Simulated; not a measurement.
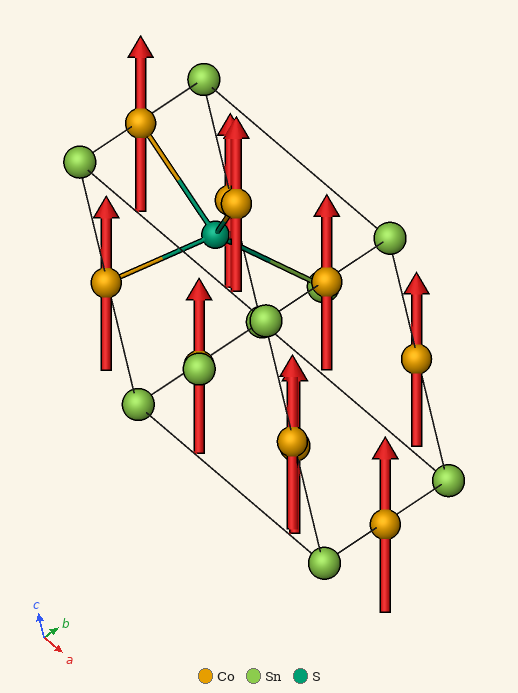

We look at a ball-and-stick model of the crystal slightly off an axis. The parallelepiped is the cell (the run's own, in a reduced setting). Arrows are the site magnetic moments above 0.25 μB (those induced on non-metal atoms are left out); longer means larger, and red and blue are up and down (without spin-orbit coupling the axis itself is arbitrary).

This is the lowest state found for Co3Sn2S. The calculation used DFT, PAW plane waves, r2SCAN+U, with a kinetic-energy cutoff of 500 eV, k-points about 0.36 Å⁻¹ apart, tetrahedron occupations, U_eff = 4.94 eV on Co d, inter-site V terms, collinear spins.

Which kind of magnetic order is this?

Ferromagnetic (within this cell). Site moments: 3 Co +1.7 to +1.8 μB. The net spin moment of the whole cell is 5.0 μB.

About the cell: it is a known structure type with an atom taken out, added or moved, with the atoms shaken, and it is unrelaxed. It was the input of a calculation with the program.

Time and hardware: the run behind this (6 atoms in its input) took 5.3 min of wall time on one thread (processor not recorded). Command: `dft run input.yaml --threads 1 --pin off --max-ram 2560MiB --backend cpu --events-out ev --progress --plain --runs-dir out`. The program was a development build.
